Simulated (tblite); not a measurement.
**Geometry relaxation, with input and output: C₇H₁₅OP**

C₇H₁₅OP, SMILES CP1(=O)CCCCCC1, computed with GFN2-xTB geometry optimisation, gas phase (tblite 0.8.0).

It belongs to a series of runs on one base structure; here: phosphine turned into its oxide.

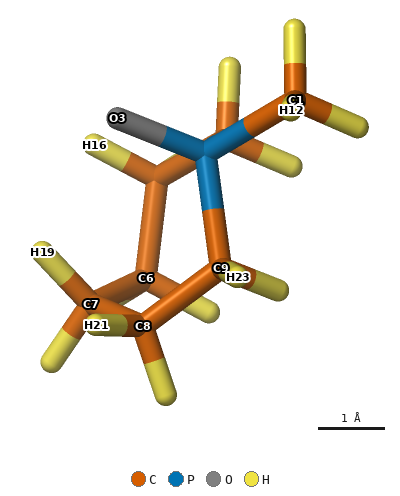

The structure as given in the input (stick view, seen at a tilt; atoms are numbered from 1 in the order of the input). Bond lengths as drawn: C–C 1.52 to 1.54 Å, C–H 1.09 to 1.11 Å, C–P 1.78 to 1.80 Å and O–P 1.51 Å.

## The input
```
{"job": {"kind": "relax", "xc": "GFN2-xTB", "basis": "xTB"}, "charge": 0, "multiplicity": 1}
C      2.899200    -0.419700     0.169300
P      1.170400    -0.139300     0.566600
O      0.936300    -0.111300     2.059200
C      0.733000     1.373300    -0.281500
C     -0.703400     1.827800    -0.080200
C     -1.762400     0.823000    -0.562100
C     -1.972500    -0.335100     0.408100
C     -1.166100    -1.605900     0.136700
C      0.282100    -1.425200    -0.284300
H      3.031300    -0.442500    -0.909200
H      3.510000     0.380700     0.580100
H      3.230900    -1.372100     0.585500
H      1.398400     2.160300     0.089200
H      0.943000     1.241000    -1.345300
H     -0.837100     2.768000    -0.652700
H     -0.877000     2.081000     0.978000
H     -1.537300     0.468100    -1.568100
H     -2.707900     1.365800    -0.627300
H     -1.787300    -0.003600     1.446400
H     -3.029900    -0.614900     0.392100
H     -1.204500    -2.220300     1.044200
H     -1.682300    -2.192700    -0.642600
H      0.806900    -2.367200    -0.133200
H      0.314500    -1.219400    -1.361300
```

The first line tells a small driver script what to run in tblite; the rest is the geometry in Å.

Hardware: 1 CPU thread, shared host.

Launch command:
```bash
OMP_NUM_THREADS=1 python <driver script> task.json out
```

## Output
```
step      E/eV     max force
  0    -796.78440    3.966
  1    -796.87933    3.050
  2    -796.94180    0.433
  3    -796.95202    0.323
  4    -796.96345    0.155
  5    -796.96567    0.127
  6    -796.96917    0.101
  7    -796.97078    0.093
  8    -796.97267    0.097
  9    -796.97429    0.089
 10    -796.97610    0.088
 11    -796.97774    0.087
 12    -796.97943    0.093
 13    -796.98120    0.083
 14    -796.98305    0.083
 15    -796.98478    0.082
 16    -796.98648    0.092
 17    -796.98827    0.097
 18    -796.99006    0.087
 19    -796.99135    0.062
 20    -796.99204    0.057
 21    -796.99248    0.053
 22    -796.99297    0.052
 23    -796.99355    0.067
 24    -796.99411    0.073
 25    -796.99461    0.060
 26    -796.99506    0.045
 27    -796.99545    0.041
 28    -796.99576    0.051
 29    -796.99604    0.054
 30    -796.99638    0.049
 31    -796.99679    0.062
 32    -796.99719    0.049
 33    -796.99747    0.038
 34    -796.99769    0.039
 35    -796.99793    0.038
 36    -796.99823    0.048
 37    -796.99854    0.043
 38    -796.99882    0.052
 39    -796.99911    0.052
 40    -796.99942    0.042
 41    -796.99971    0.035
 42    -796.99991    0.034
 43    -797.00005    0.028
 44    -797.00018    0.024
 45    -797.00032    0.029
 46    -797.00043    0.020
 47    -797.00051    0.016
 48    -797.00057    0.021
 49    -797.00064    0.018
 50    -797.00071    0.016
 51    -797.00074    0.011
 52    -797.00077    0.010
 53    -797.00079    0.010
```

## Trajectory as extended XYZ (Å, eV, eV/Å), 9 of the 54 frames kept, from step=0 to step=53
```
24
Properties=species:S:1:pos:R:3:forces:R:3 step=0 energy=-796.78440
C     2.8992   -0.4197    0.1693    0.7410  -0.1630  -0.5630
P     1.1704   -0.1393    0.5666   -0.4440   0.1250   3.9390
O     0.9363   -0.1113    2.0592    0.2730   0.0050  -2.0030
C     0.7330    1.3733   -0.2815   -0.0620   0.9390  -0.5590
C    -0.7034    1.8278   -0.0802   -0.3020   0.4180  -0.2450
C    -1.7624    0.8230   -0.5621    0.0610   0.3150   0.3190
C    -1.9725   -0.3351    0.4081   -0.0600  -0.0660   0.5360
C    -1.1661   -1.6059    0.1367   -0.5120  -0.4500   0.1010
C     0.2821   -1.4252   -0.2843   -0.5700  -0.7800  -1.0980
H     3.0313   -0.4425   -0.9092    0.1270  -0.0310  -0.0930
H     3.5100    0.3807    0.5801   -0.0370   0.0070   0.1080
H     3.2309   -1.3721    0.5855   -0.0880   0.1030   0.0700
H     1.3984    2.1603    0.0892    0.0600  -0.0220   0.0360
H     0.9430    1.2410   -1.3453   -0.0340   0.0460  -0.0760
H    -0.8371    2.7680   -0.6527    0.0400  -0.3030   0.1960
H    -0.8770    2.0810    0.9780    0.0720  -0.2630  -0.2820
H    -1.5373    0.4681   -1.5681    0.1270  -0.0550   0.0180
H    -2.7079    1.3658   -0.6273   -0.0220   0.0660  -0.0350
H    -1.7873   -0.0036    1.4464    0.1880   0.0090  -0.4730
H    -3.0299   -0.6149    0.3921   -0.0070  -0.0750  -0.0760
H    -1.2045   -2.2203    1.0442    0.0680   0.1480  -0.0420
H    -1.6823   -2.1927   -0.6426    0.1610   0.1480   0.0890
H     0.8069   -2.3672   -0.1332    0.1300  -0.1490   0.0820
H     0.3145   -1.2194   -1.3613    0.0910   0.0260   0.0530
24
Properties=species:S:1:pos:R:3:forces:R:3 step=7 energy=-796.97078
C     2.9086   -0.4197    0.1552    0.0240  -0.0060   0.0170
P     1.1523   -0.1383    0.6248    0.0110   0.0130  -0.0750
O     0.9297   -0.1059    2.0759   -0.0120   0.0070  -0.0290
C     0.7342    1.4022   -0.2894   -0.0620   0.0490  -0.0140
C    -0.7096    1.8450   -0.0949   -0.0210   0.0070   0.0380
C    -1.7636    0.8313   -0.5517    0.0450  -0.0050  -0.0250
C    -1.9744   -0.3407    0.4149    0.0430  -0.0010  -0.0110
C    -1.1880   -1.6291    0.1323   -0.0270   0.0140  -0.0060
C     0.2633   -1.4521   -0.3044   -0.0540  -0.0170   0.0150
H     3.0482   -0.4465   -0.9225   -0.0170   0.0040   0.0490
H     3.5132    0.3767    0.5860   -0.0290   0.0100  -0.0040
H     3.2320   -1.3636    0.5909   -0.0220  -0.0020   0.0070
H     1.4083    2.1785    0.0869   -0.0190  -0.0050  -0.0140
H     0.9432    1.2483   -1.3496    0.0330   0.0000   0.0090
H    -0.8551    2.7783   -0.6512   -0.0150  -0.0420   0.0540
H    -0.8700    2.0571    0.9644    0.0050   0.0180   0.0120
H    -1.5201    0.4632   -1.5489    0.0190  -0.0210  -0.0560
H    -2.7106    1.3732   -0.6300    0.0240  -0.0230  -0.0200
H    -1.7479    0.0032    1.4255    0.0690  -0.0320  -0.0170
H    -3.0335   -0.6177    0.3941    0.0440   0.0410   0.0710
H    -1.2024   -2.2199    1.0519   -0.0270   0.0010  -0.0650
H    -1.7032   -2.2020   -0.6463   -0.0050  -0.0120   0.0570
H     0.8076   -2.3864   -0.1385   -0.0200  -0.0050  -0.0160
H     0.3258   -1.2154   -1.3680    0.0130   0.0050   0.0240
24
Properties=species:S:1:pos:R:3:forces:R:3 step=13 energy=-796.98120
C     2.9050   -0.4189    0.1611   -0.0520   0.0050   0.0010
P     1.1415   -0.1352    0.6157    0.0420  -0.0150  -0.0230
O     0.9189   -0.0970    2.0667   -0.0210   0.0040  -0.0060
C     0.7286    1.4148   -0.2950    0.0430  -0.0560   0.0170
C    -0.7152    1.8471   -0.0903    0.0440   0.0120  -0.0210
C    -1.7515    0.8247   -0.5624   -0.0030   0.0110   0.0200
C    -1.9563   -0.3385    0.4137    0.0090  -0.0280   0.0430
C    -1.1997   -1.6370    0.1238    0.0400  -0.0350  -0.0040
C     0.2518   -1.4611   -0.3086    0.0480   0.0370  -0.0080
H     3.0513   -0.4478   -0.9158   -0.0030  -0.0070   0.0500
H     3.5018    0.3847    0.5926   -0.0430  -0.0480  -0.0060
H     3.2215   -1.3638    0.6029   -0.0170   0.0590  -0.0070
H     1.4027    2.1905    0.0825   -0.0130  -0.0300   0.0180
H     0.9515    1.2583   -1.3524   -0.0530   0.0340  -0.0020
H    -0.8775    2.7838   -0.6308    0.0210   0.0320  -0.0190
H    -0.8696    2.0517    0.9728   -0.0150  -0.0470  -0.0300
H    -1.4976    0.4564   -1.5589    0.0290   0.0050   0.0230
H    -2.6997    1.3598   -0.6487   -0.0440  -0.0200  -0.0440
H    -1.6807   -0.0036    1.4137    0.0360   0.0390   0.0180
H    -3.0184   -0.5937    0.4376   -0.0240   0.0190   0.0460
H    -1.2181   -2.2279    1.0414    0.0120  -0.0060   0.0210
H    -1.7268   -2.2175   -0.6387    0.0110   0.0390  -0.0730
H     0.7943   -2.3975   -0.1469    0.0090   0.0340   0.0020
H     0.3305   -1.2124   -1.3682   -0.0570  -0.0400  -0.0150
24
Properties=species:S:1:pos:R:3:forces:R:3 step=20 energy=-796.99204
C     2.8866   -0.4178    0.1692    0.0180  -0.0010  -0.0020
P     1.1250   -0.1340    0.6018    0.0070  -0.0090   0.0160
O     0.8966   -0.0890    2.0519   -0.0190  -0.0140   0.0070
C     0.7228    1.4191   -0.3019    0.0140  -0.0140   0.0010
C    -0.7193    1.8498   -0.0927   -0.0040   0.0130   0.0080
C    -1.7416    0.8165   -0.5701   -0.0060  -0.0050  -0.0040
C    -1.9303   -0.3332    0.4291    0.0060   0.0080   0.0140
C    -1.2054   -1.6438    0.1164    0.0150   0.0040  -0.0080
C     0.2440   -1.4654   -0.3194    0.0300   0.0010  -0.0200
H     3.0508   -0.4536   -0.9026    0.0030  -0.0040  -0.0230
H     3.4726    0.3876    0.6066    0.0050   0.0260   0.0060
H     3.2028   -1.3542    0.6237   -0.0120  -0.0220   0.0120
H     1.3982    2.1847    0.0918    0.0030  -0.0020   0.0020
H     0.9377    1.2840   -1.3628    0.0080  -0.0070  -0.0110
H    -0.8797    2.7957   -0.6166   -0.0250   0.0130  -0.0260
H    -0.8750    2.0275    0.9729   -0.0130   0.0480   0.0270
H    -1.4564    0.4436   -1.5557   -0.0020  -0.0520   0.0060
H    -2.6994    1.3280   -0.6903   -0.0020   0.0080   0.0040
H    -1.5878    0.0043    1.4076   -0.0030   0.0170   0.0150
H    -2.9960   -0.5581    0.5190    0.0100  -0.0200   0.0080
H    -1.2253   -2.2453    1.0273   -0.0140  -0.0190  -0.0120
H    -1.7349   -2.2024   -0.6609   -0.0420   0.0300  -0.0080
H     0.7964   -2.3943   -0.1545    0.0090  -0.0060   0.0100
H     0.3063   -1.2302   -1.3823    0.0170   0.0080  -0.0220
24
Properties=species:S:1:pos:R:3:forces:R:3 step=26 energy=-796.99506
C     2.8857   -0.4174    0.1718   -0.0150   0.0040   0.0050
P     1.1226   -0.1359    0.5991   -0.0450   0.0040   0.0030
O     0.8844   -0.0969    2.0481    0.0200  -0.0110  -0.0050
C     0.7201    1.4194   -0.3014   -0.0050   0.0180  -0.0010
C    -0.7222    1.8553   -0.0938   -0.0150  -0.0180  -0.0170
C    -1.7402    0.8137   -0.5675   -0.0040  -0.0180   0.0140
C    -1.9206   -0.3296    0.4407   -0.0080   0.0120   0.0130
C    -1.2033   -1.6409    0.1108   -0.0220   0.0160   0.0030
C     0.2478   -1.4673   -0.3270   -0.0250  -0.0090  -0.0020
H     3.0525   -0.4575   -0.8996    0.0060   0.0000  -0.0130
H     3.4671    0.3915    0.6090    0.0230   0.0050   0.0060
H     3.1949   -1.3540    0.6309    0.0160  -0.0070   0.0130
H     1.3994    2.1799    0.0944    0.0020   0.0230   0.0050
H     0.9353    1.2870   -1.3630    0.0040  -0.0110   0.0050
H    -0.8866    2.7977   -0.6250    0.0080  -0.0190  -0.0160
H    -0.8809    2.0426    0.9713   -0.0010   0.0200  -0.0270
H    -1.4485    0.4198   -1.5439   -0.0070   0.0360   0.0110
H    -2.6995    1.3211   -0.6990    0.0190  -0.0220   0.0090
H    -1.5688    0.0141    1.4137    0.0070  -0.0290   0.0140
H    -2.9843   -0.5596    0.5433    0.0060   0.0150   0.0070
H    -1.2293   -2.2568    1.0119    0.0040  -0.0070  -0.0090
H    -1.7501   -2.1774   -0.6707    0.0210   0.0070  -0.0150
H     0.8027   -2.3938   -0.1554   -0.0160  -0.0080  -0.0080
H     0.3101   -1.2352   -1.3912    0.0270   0.0000   0.0030
24
Properties=species:S:1:pos:R:3:forces:R:3 step=33 energy=-796.99747
C     2.8836   -0.4164    0.1746    0.0080  -0.0010   0.0050
P     1.1180   -0.1369    0.5988    0.0170  -0.0010   0.0020
O     0.8820   -0.1097    2.0483    0.0110   0.0120   0.0050
C     0.7178    1.4231   -0.2987   -0.0090  -0.0080   0.0110
C    -0.7262    1.8603   -0.1005    0.0040  -0.0050  -0.0090
C    -1.7395    0.8091   -0.5592   -0.0040   0.0100   0.0110
C    -1.9137   -0.3281    0.4564    0.0060  -0.0090  -0.0180
C    -1.2073   -1.6382    0.1029    0.0040  -0.0060  -0.0110
C     0.2458   -1.4676   -0.3322    0.0050  -0.0030   0.0060
H     3.0553   -0.4613   -0.8966   -0.0030  -0.0030   0.0140
H     3.4679    0.3920    0.6108   -0.0100   0.0060  -0.0060
H     3.1927   -1.3502    0.6411   -0.0020  -0.0010  -0.0090
H     1.3952    2.1863    0.0973   -0.0070  -0.0120  -0.0030
H     0.9374    1.2849   -1.3593    0.0010   0.0070   0.0200
H    -0.8905    2.7905   -0.6533    0.0090  -0.0120   0.0040
H    -0.8885    2.0691    0.9600    0.0000   0.0110  -0.0300
H    -1.4438    0.4135   -1.5339   -0.0200   0.0040   0.0210
H    -2.7015    1.3080   -0.6961   -0.0040   0.0090   0.0100
H    -1.5473    0.0046    1.4285    0.0150   0.0030  -0.0350
H    -2.9775   -0.5507    0.5721    0.0090   0.0000   0.0070
H    -1.2334   -2.2719    0.9918   -0.0170  -0.0060  -0.0180
H    -1.7561   -2.1537   -0.6908    0.0010  -0.0080   0.0000
H     0.7942   -2.3974   -0.1581    0.0110   0.0000   0.0170
H     0.3237   -1.2394   -1.3962   -0.0260   0.0140   0.0050
24
Properties=species:S:1:pos:R:3:forces:R:3 step=40 energy=-796.99942
C     2.8836   -0.4161    0.1790    0.0010  -0.0050  -0.0110
P     1.1169   -0.1395    0.6041    0.0360   0.0070  -0.0030
O     0.8906   -0.1125    2.0551   -0.0100   0.0000   0.0080
C     0.7149    1.4210   -0.2922   -0.0060   0.0030   0.0000
C    -0.7299    1.8629   -0.1094    0.0140   0.0200   0.0010
C    -1.7450    0.8079   -0.5525    0.0160   0.0180  -0.0130
C    -1.9048   -0.3300    0.4625    0.0130  -0.0110  -0.0030
C    -1.2120   -1.6411    0.0906    0.0080  -0.0170   0.0020
C     0.2448   -1.4697   -0.3311    0.0050   0.0110   0.0160
H     3.0565   -0.4660   -0.8921   -0.0080   0.0050   0.0170
H     3.4649    0.3977    0.6113   -0.0220  -0.0330  -0.0100
H     3.1935   -1.3493    0.6478   -0.0010   0.0320  -0.0050
H     1.3885    2.1872    0.1046   -0.0020  -0.0220   0.0110
H     0.9422    1.2836   -1.3510    0.0020  -0.0080   0.0050
H    -0.8862    2.7805   -0.6846   -0.0050   0.0010  -0.0040
H    -0.8978    2.1012    0.9435   -0.0070  -0.0190  -0.0050
H    -1.4546    0.4108   -1.5267   -0.0240  -0.0010  -0.0340
H    -2.7086    1.3049   -0.6821   -0.0110   0.0060   0.0040
H    -1.5103   -0.0028    1.4242    0.0050   0.0100   0.0130
H    -2.9666   -0.5447    0.6025   -0.0090  -0.0110   0.0130
H    -1.2502   -2.2915    0.9662   -0.0130  -0.0010   0.0100
H    -1.7581   -2.1410   -0.7152   -0.0070   0.0150  -0.0040
H     0.7939   -2.3986   -0.1532    0.0040   0.0090  -0.0180
H     0.3220   -1.2350   -1.3939    0.0210  -0.0090   0.0110
24
Properties=species:S:1:pos:R:3:forces:R:3 step=46 energy=-797.00043
C     2.8826   -0.4167    0.1781   -0.0070   0.0060   0.0080
P     1.1184   -0.1402    0.6094   -0.0160  -0.0120   0.0030
O     0.8953   -0.1125    2.0612    0.0020   0.0000   0.0000
C     0.7136    1.4182   -0.2884    0.0080  -0.0070  -0.0030
C    -0.7307    1.8644   -0.1163   -0.0050  -0.0100   0.0000
C    -1.7484    0.8089   -0.5529   -0.0150  -0.0070  -0.0030
C    -1.8999   -0.3306    0.4639    0.0000   0.0060   0.0060
C    -1.2119   -1.6426    0.0868   -0.0020   0.0090  -0.0030
C     0.2472   -1.4699   -0.3262   -0.0010  -0.0130  -0.0060
H     3.0540   -0.4669   -0.8925   -0.0060  -0.0010   0.0030
H     3.4619    0.3970    0.6099    0.0090   0.0140  -0.0040
H     3.1963   -1.3460    0.6500   -0.0020  -0.0070  -0.0060
H     1.3875    2.1811    0.1130    0.0010   0.0070   0.0030
H     0.9464    1.2787   -1.3454    0.0100  -0.0040  -0.0090
H    -0.8834    2.7771   -0.7003    0.0010   0.0000   0.0020
H    -0.9043    2.1103    0.9334   -0.0030  -0.0070   0.0090
H    -1.4731    0.4137   -1.5329    0.0010  -0.0010  -0.0040
H    -2.7131    1.3073   -0.6702   -0.0120   0.0040   0.0060
H    -1.4970   -0.0032    1.4225    0.0050   0.0080   0.0020
H    -2.9605   -0.5465    0.6154    0.0060   0.0080  -0.0050
H    -1.2622   -2.3002    0.9572    0.0120   0.0100  -0.0060
H    -1.7577   -2.1306   -0.7264    0.0050   0.0040  -0.0050
H     0.7983   -2.3981   -0.1538   -0.0010  -0.0120   0.0110
H     0.3291   -1.2330   -1.3880    0.0090   0.0050   0.0000
24
Properties=species:S:1:pos:R:3:forces:R:3 step=53 energy=-797.00079
C     2.8815   -0.4155    0.1795    0.0000   0.0000  -0.0010
P     1.1177   -0.1419    0.6122   -0.0070  -0.0030   0.0030
O     0.8955   -0.1135    2.0641   -0.0020  -0.0010   0.0000
C     0.7131    1.4153   -0.2878    0.0020  -0.0020   0.0010
C    -0.7315    1.8629   -0.1193   -0.0030  -0.0020   0.0000
C    -1.7521    0.8097   -0.5536   -0.0030  -0.0060   0.0010
C    -1.8972   -0.3290    0.4645   -0.0030   0.0000   0.0010
C    -1.2111   -1.6409    0.0838   -0.0010   0.0040   0.0010
C     0.2497   -1.4722   -0.3250   -0.0020   0.0010  -0.0020
H     3.0493   -0.4670   -0.8915   -0.0030   0.0020  -0.0090
H     3.4620    0.3994    0.6075    0.0050   0.0040   0.0030
H     3.1967   -1.3454    0.6491    0.0040  -0.0020   0.0060
H     1.3853    2.1787    0.1160   -0.0010   0.0040   0.0000
H     0.9512    1.2756   -1.3439   -0.0040  -0.0020  -0.0010
H    -0.8822    2.7750   -0.7044    0.0020   0.0070   0.0010
H    -0.9069    2.1093    0.9303    0.0050   0.0030   0.0040
H    -1.4819    0.4149   -1.5354   -0.0020   0.0010   0.0000
H    -2.7179    1.3085   -0.6638    0.0050   0.0020  -0.0020
H    -1.4905   -0.0003    1.4213    0.0020  -0.0020  -0.0070
H    -2.9573   -0.5444    0.6203    0.0030  -0.0020   0.0010
H    -1.2627   -2.3003    0.9523   -0.0010   0.0000  -0.0030
H    -1.7568   -2.1245   -0.7322    0.0040   0.0000   0.0020
H     0.7978   -2.4021   -0.1505   -0.0040   0.0030   0.0040
H     0.3366   -1.2326   -1.3859    0.0040  -0.0070  -0.0020
```

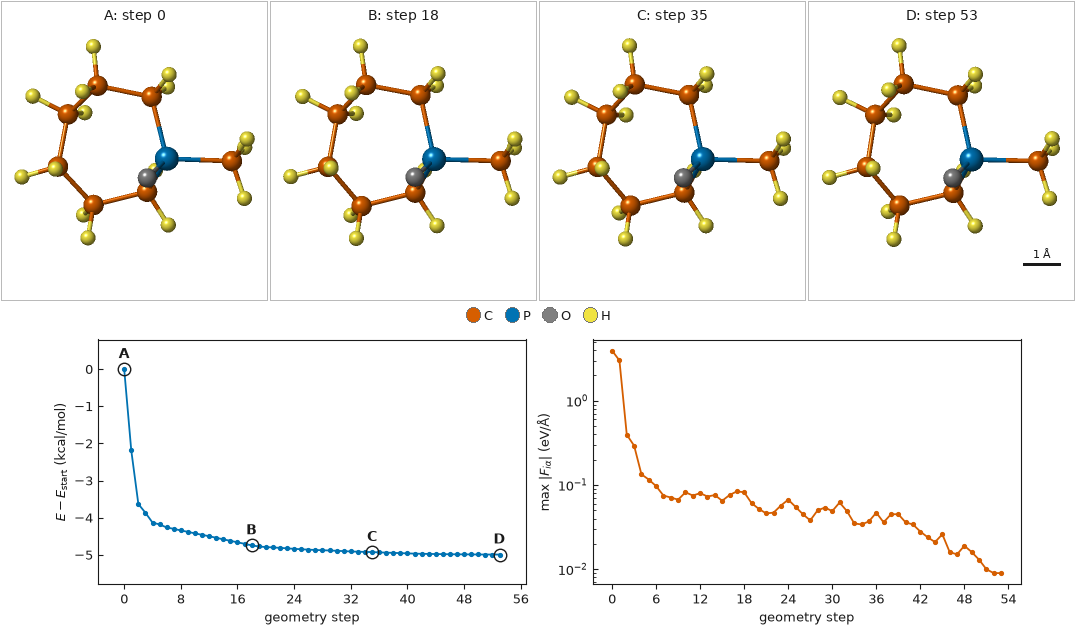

Frames of the relaxation (ball-and-stick view, seen at a tilt) above the curves, on which the letters mark them (steps are counted from 0).

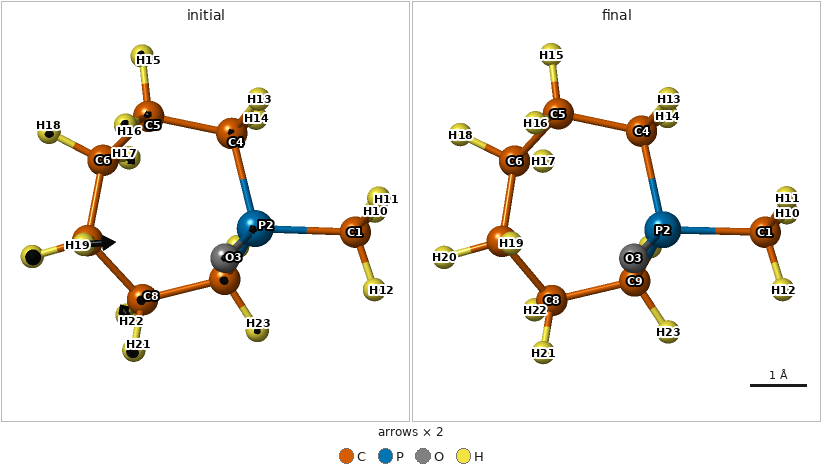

Before (left) and after (right) the relaxation, at one scale (ball-and-stick view, seen at a tilt). The black arrows give the displacements, magnified 2 times. Over 53 geometry steps the energy falls by 4.99 kcal/mol. The largest force component goes from 3.9 to 0.009 eV/Å. The atom that moves furthest after the best rigid fit is H19 (0.30 Å). By element the largest moves are H 0.30 Å, C 0.09 Å, P 0.07 Å, O 0.04 Å. Among the contacts that change: P2–C9 1.780 → 1.844 Å, P2–C4 1.788 → 1.844 Å, P2–O3 1.511 → 1.469 Å, C1–P2 1.796 → 1.837 Å. Among the angles that change: C7–C8–C9 116.9° → 113.7°, P2–C1–H10 109.9° → 112.8°, H19–C7–H20 104.6° → 107.2°. (Atoms are counted from 1 in the order of the input.)

## Key numbers

```json
{"quantity": "outcome", "value": "converged"}
{"quantity": "total energy", "value": "−797.0008 eV"}
{"quantity": "wall time", "value": "0.74 s"}
{"quantity": "peak memory", "value": "0.18 GiB"}
```

Hardware: one thread of Arm Neoverse N1. The machine was shared with other jobs.
